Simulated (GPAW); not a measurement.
# Work function of 1T-SnS2 monolayer at several levels, part 2 of 2

How far do functional and basis move the work function of 1T-SnS2 monolayer? Where a layer proves gapped, the work function hangs on where the smearing puts the Fermi level, and the band edges take its place.

GPAW 26.7.0; GPAW, PAW setups; layer in a repeated cell with vacuum, relaxation of atoms and in-plane cell (the session's first sound run).

So far, upper work function (eV): step 3 (the slab's potential, PBE, GPAW) 5.99; step 4 (GPAW, PAW setups) 6.39; step 5 (revPBE) 5.89; step 6 (RPBE) 5.89.

## (7) OptPBE vdW: xc = "optPBE-vdW"

Level of this step: GPAW, PAW setups; slab in vacuum (GPAW).

The same geometry under optPBE-vdW, to see how far the functional moves the levels against the vacuum (the van der Waals functionals take revPBE setups).

File run.py:

```python
import json
import numpy as np
from ase import Atoms
from gpaw import GPAW, PW

slab = Atoms(
    ['S', 'Sn', 'S'],
    positions=[
        [1.84803, 1.06696, 8.00000],
        [0.00000, 0.00000, 9.47746],
        [0.00000, 2.13393, 10.95492]],
    cell=[[3.69607, 0.0, 0.0], [-1.84803, 3.20088, 0.0], [0.0, 0.0, 18.9549]],
    pbc=[True, True, False])

slab.calc = GPAW(mode=PW(400), xc='optPBE-vdW', kpts={'size': (9, 9, 1), 'gamma': True},
                 occupations={'name': 'fermi-dirac', 'width': 0.05}, nbands='200%',
                 convergence={'density': 1e-05}, maxiter=200,
                 poissonsolver={'dipolelayer': 'xy'},
                 symmetry={'tolerance': 1e-3}, txt='slab.txt')
result = {}
energy = slab.get_potential_energy()
fermi = slab.calc.get_fermi_level()
v = slab.calc.get_electrostatic_potential().mean((0, 1)) - fermi
n = slab.calc.get_pseudo_density().mean((0, 1))
L = slab.cell[2, 2]
z = np.arange(len(v)) * L / len(v)
low, high = slab.positions[:, 2].min(), slab.positions[:, 2].max()
below, above = np.interp([low - 5.8, high + 5.8], z, v)
slopes = [np.interp(x, z, np.gradient(v, z)) for x in (low - 5.8, high + 5.8)]
eps = np.array([[slab.calc.get_eigenvalues(k, s) for k in range(len(slab.calc.get_ibz_k_points()))]
                for s in range(slab.calc.get_number_of_spins())]) - fermi
top, bottom = eps[eps < 0].max(), eps[eps > 0].min()
dipole = slab.get_dipole_moment()[2]
print(f'energy {energy:.4f} eV, Fermi level {fermi:.4f} eV, dipole {dipole:.5f} e A')
print(f'potential 5.8 A off the faces, from the Fermi level: lower {below:.4f} eV, upper {above:.4f} eV')
print(f'slope of the potential there: lower {slopes[0]:.5f}, upper {slopes[1]:.5f} eV/A')
print(f'nearest levels on the mesh: {top:.4f} and {bottom:.4f} eV')
print('magnetic moment', round(slab.get_magnetic_moment(), 3))
result.update(energy=energy, fermi=fermi, dipole=dipole, below=below, above=above, slopes=slopes, edges=[top, bottom],
              z=z.tolist(), v=v.tolist(), n=n.tolist(), positions=slab.positions.tolist(),
              forces=slab.get_forces(apply_constraint=False).tolist(), moments=slab.get_magnetic_moments().tolist())
json.dump(result, open('result.json', 'w'))
```

Command:

```console
OMP_NUM_THREADS=1 OPENBLAS_NUM_THREADS=1 python run.py
```

What it wrote:

```text
energy -39.4291 eV, Fermi level -2.7346 eV, dipole 0.00035 e A
potential 5.8 A off the faces, from the Fermi level: lower 6.2131 eV, upper 6.2101 eV
slope of the potential there: lower -0.00009, upper 0.00009 eV/A
nearest levels on the mesh: -0.8435 and 0.8143 eV
magnetic moment 0.0
```

It took 26 s on 1 thread of Arm Neoverse V2, shared host; peak memory 0.35 GiB.

Numbers from this step:

```
levels nearest the Fermi level on the mesh : -0.8435, 0.8143 eV from the Fermi level
upper work function                        : 6.210 eV
lower work function                        : 6.213 eV
upper ionisation energy                    : 7.054 eV
```

Electrostatic potential energy of an electron (without an applied field's), less the Fermi level, planar mean against z:

| z (Å) | electrostatic potential energy of an electron (without an applied field's), less the Fermi level, planar mean (eV) |
| --- | --- |
| 0 | 6.21 |
| 1 | 6.21 |
| 2 | 6.21 |
| 3 | 6.21 |
| 4 | 6.21 |
| 5 | 6.21 |
| 6 | 6.12 |
| 7 | 4.38 |
| 8 | -12.9 |
| 9 | -8.72 |
| 10 | -7.83 |
| 11 | -12.4 |
| 12 | 4.63 |
| 13 | 6.13 |
| 14 | 6.21 |
| 15 | 6.21 |
| 16 | 6.21 |
| 17 | 6.21 |
| 18 | 6.21 |

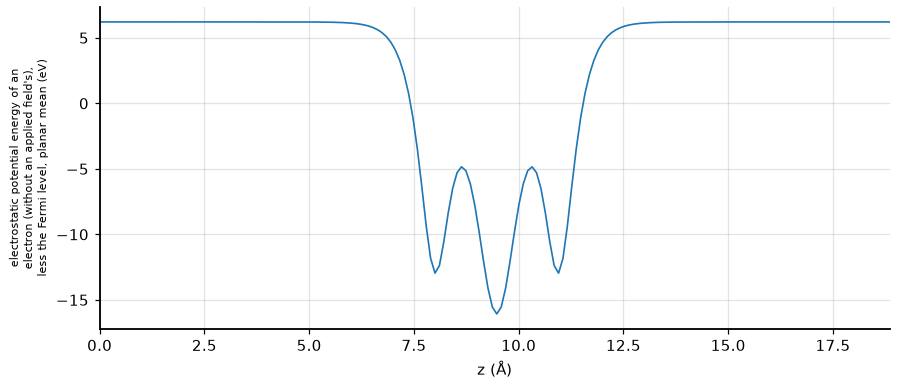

Electrostatic potential energy of an electron (without an applied field's), less the Fermi level, planar mean, plotted against z.

The highest filled level lies 0.843 eV under the Fermi level, so the ionisation energy from the upper face is 6.210 + 0.843 = 7.054 eV, against 6.831 eV in the base run.

## (8) Self-consistent run: xc = "LDA"

The same geometry under LDA, to see how far the functional moves the levels against the vacuum.

run.py: that of step 7 with these lines changed.

```diff
@@ -14,3 +14,3 @@
 
-slab.calc = GPAW(mode=PW(400), xc='optPBE-vdW', kpts={'size': (9, 9, 1), 'gamma': True},
+slab.calc = GPAW(mode=PW(400), xc='LDA', kpts={'size': (9, 9, 1), 'gamma': True},
                  occupations={'name': 'fermi-dirac', 'width': 0.05}, nbands='200%',
```

What it wrote:

```text
energy -14.9811 eV, Fermi level -2.8329 eV, dipole 0.00035 e A
potential 5.8 A off the faces, from the Fermi level: lower 6.2464 eV, upper 6.2434 eV
slope of the potential there: lower -0.00009, upper 0.00009 eV/A
nearest levels on the mesh: -0.7483 and 0.7211 eV
magnetic moment 0.0
```

It took 19 s on 1 thread; peak memory 0.19 GiB.

This step gave:

| Quantity | Value |
| --- | --- |
| levels nearest the Fermi level on the mesh | -0.7483, 0.7211 eV from the Fermi level |
| upper work function | 6.243 eV |
| lower work function | 6.246 eV |
| upper ionisation energy | 6.992 eV |

The highest filled level lies 0.748 eV under the Fermi level, so the ionisation energy from the upper face is 6.243 + 0.748 = 6.992 eV, against 6.831 eV in the base run.

## (9) Real-space grid: mode = "fd"

A real-space grid is a second complete basis, so it checks the plane-wave result.

run.py: that of step 8 with these lines changed.

```diff
@@ -3,3 +3,3 @@
 from ase import Atoms
-from gpaw import GPAW, PW
+from gpaw import GPAW
 
@@ -14,3 +14,3 @@
 
-slab.calc = GPAW(mode=PW(400), xc='LDA', kpts={'size': (9, 9, 1), 'gamma': True},
+slab.calc = GPAW(mode='fd', h=0.18, xc='PBE', kpts={'size': (9, 9, 1), 'gamma': True},
                  occupations={'name': 'fermi-dirac', 'width': 0.05}, nbands='200%',
```

What it wrote:

```text
energy -13.3385 eV, Fermi level -5.9900 eV, dipole 0.00034 e A
potential 5.8 A off the faces, from the Fermi level: lower 5.9915 eV, upper 5.9885 eV
slope of the potential there: lower -0.00000, upper 0.00000 eV/A
nearest levels on the mesh: -0.8414 and 0.8123 eV
magnetic moment 0.0
```

It took 56 s on 1 thread; peak memory 0.38 GiB.

Numbers from this step:

| Property | Result |
| --- | --- |
| dipole along the normal | 3.40e-4 e·Å |
| levels nearest the Fermi level on the mesh | -0.8414, 0.8123 eV from the Fermi level |
| upper work function | 5.989 eV |
| lower work function | 5.991 eV |
| upper ionisation energy | 6.830 eV |

Table of electrostatic potential energy of an electron (without an applied field's), less the Fermi level, planar mean by z:

| z (Å) | electrostatic potential energy of an electron (without an applied field's), less the Fermi level, planar mean (eV) |
| --- | --- |
| 0 | 5.99 |
| 2 | 5.99 |
| 4 | 5.99 |
| 6 | 5.92 |
| 8 | -12.9 |
| 10 | -7.82 |
| 12 | 4.48 |
| 14 | 5.99 |
| 16 | 5.99 |
| 18 | 5.99 |

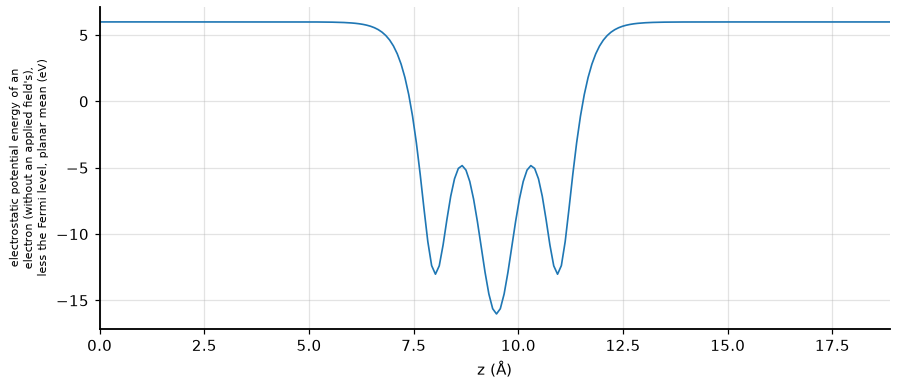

Electrostatic potential energy of an electron (without an applied field's), less the Fermi level, planar mean, plotted against z.

The highest filled level lies 0.841 eV under the Fermi level, so the ionisation energy from the upper face is 5.989 + 0.841 = 6.830 eV, against 6.831 eV in the base run.

## (10) Atomic orbitals: mode = "lcao"

Atom-centred orbitals end a few angstrom from the surface, which tests how much the density's tail matters.

run.py: that of step 9 with these lines changed.

```diff
@@ -14,4 +14,4 @@
 
-slab.calc = GPAW(mode='fd', h=0.18, xc='PBE', kpts={'size': (9, 9, 1), 'gamma': True},
-                 occupations={'name': 'fermi-dirac', 'width': 0.05}, nbands='200%',
+slab.calc = GPAW(mode='lcao', basis='dzp', h=0.18, xc='PBE', kpts={'size': (9, 9, 1), 'gamma': True},
+                 occupations={'name': 'fermi-dirac', 'width': 0.05}, nbands='120%',
                  convergence={'density': 1e-05}, maxiter=200,
```

What it wrote:

```text
energy -12.3075 eV, Fermi level -5.8749 eV, dipole 0.00034 e A
potential 5.8 A off the faces, from the Fermi level: lower 5.8764 eV, upper 5.8734 eV
slope of the potential there: lower -0.00000, upper -0.00000 eV/A
nearest levels on the mesh: -0.8550 and 0.8282 eV
magnetic moment 0.0
```

Elapsed: 14 s, on 1 thread; peak memory 0.22 GiB.

This step gave:

| Item | Value |
| --- | --- |
| levels nearest the Fermi level on the mesh | -0.8550, 0.8282 eV from the Fermi level |
| upper work function | 5.873 eV |
| lower work function | 5.876 eV |
| upper ionisation energy | 6.728 eV |

The highest filled level lies 0.855 eV under the Fermi level, so the ionisation energy from the upper face is 5.873 + 0.855 = 6.728 eV, against 6.831 eV in the base run.

## (11) The ladder

Times are for 1 thread of Arm Neoverse V2, shared host. The runs compared:

| no. | run | upper ionisation energy (eV) | time | memory (GiB) |
| --- | --- | --- | --- | --- |
| 1 | pw | 6.831 | 20 s | 0.19 |
| 2 | vdW DF2 | 7.201 | 26 s | 0.34 |
| 3 | revPBE | 6.760 | 21 s | 0.19 |
| 4 | RPBE | 6.771 | 20 s | 0.19 |
| 5 | optPBE vdW | 7.054 | 26 s | 0.35 |
| 6 | LDA | 6.992 | 19 s | 0.19 |
| 7 | fd | 6.830 | 56 s | 0.38 |
| 8 | lcao | 6.728 | 14 s | 0.22 |

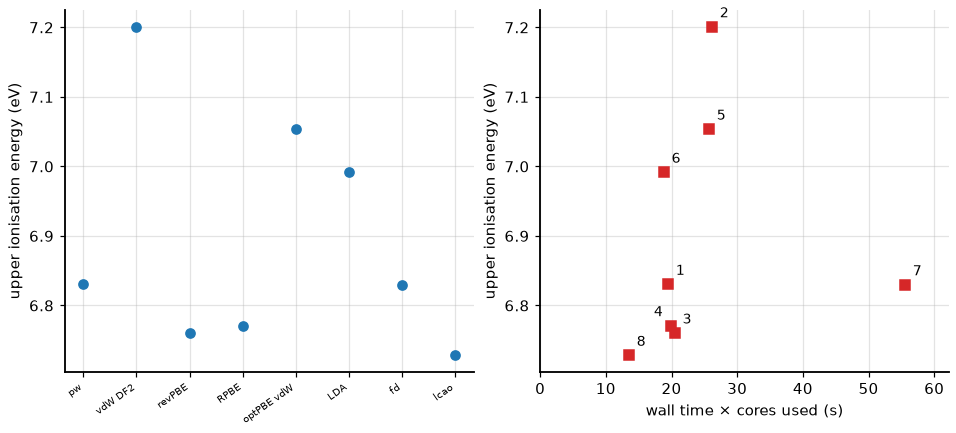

The series as plots; the last panel sets the first result against cost, with the runs numbered as in the table.

## (12) Side by side

Results and costs are gathered.

This step: comparison of work functions, dipole and cost (GPAW 26.7.0).

Ladder, by row:

| step | code | work function, upper (eV) | work function, lower (eV) | dipole (e Å) | wall time (s) | peak memory (GiB) | threads |
| --- | --- | --- | --- | --- | --- | --- | --- |
| pw | GPAW | 5.991 | 5.994 | 3.54e-4 | 19.5 | 0.19 | 1 |
| vdW-DF2 | GPAW | 6.389 | 6.392 | 3.54e-4 | 26.19 | 0.34 | 1 |
| revPBE | GPAW | 5.889 | 5.892 | 3.54e-4 | 20.52 | 0.19 | 1 |
| RPBE | GPAW | 5.889 | 5.892 | 3.54e-4 | 19.85 | 0.19 | 1 |
| optPBE-vdW | GPAW | 6.21 | 6.213 | 3.54e-4 | 25.73 | 0.35 | 1 |
| LDA | GPAW | 6.243 | 6.246 | 3.54e-4 | 18.85 | 0.19 | 1 |
| fd | GPAW | 5.989 | 5.991 | 3.40e-4 | 55.57 | 0.38 | 1 |
| lcao | GPAW | 5.873 | 5.876 | 3.40e-4 | 13.54 | 0.22 | 1 |

## (13) Summary of results

| Property | Result |
| --- | --- |
| work function, both faces (Fermi level placed in the gap by the smearing) | 5.99 eV |
| ionisation energy from the upper face (highest filled level on the mesh) | 6.83 eV |
| electron affinity from the upper face (lowest empty Kohn-Sham level on the mesh) | 5.18 eV |
| dipole along the normal | 3.5e-4 e Å, near the numerical noise |

In words: With plane waves and PBE the ionisation energy from the upper face is 6.83 eV and the Kohn-Sham electron affinity 5.18 eV. The levels nearest the Fermi level on the mesh lie 1.65 eV apart, so the slab is gapped there: the smearing puts the Fermi level inside the gap, and from either face the ionisation energy is the work function plus 0.84 eV. Both are Kohn-Sham levels on the mesh, and semilocal gaps are too small, so the affinity tends to come out too large and the ionisation energy too small. Work functions of a gapped slab move with the place of the Fermi level in the gap; over the runs without a planted fault the highest filled level on the mesh lies 6.73 (lcao) to 7.20 eV (vdW-DF2) under the upper vacuum level. The small printed dipole stands for a step of -5.4 meV from the lower to the upper face, and the probes find -3.0 meV; values this small are near the numerical noise of both. The layer's cell and atoms come from the relaxation; spin-orbit coupling and temperature are left out.

[Logs are printed without paths, hosts, clocks, repeated set-up lines and the standing remarks that a program may print on its own settings, such as how far it seeks lower states.]

[Hosts, paths, dates, database ids (printed as entryN), source tags and the programs' standing remarks are cut or masked in the printed files.]
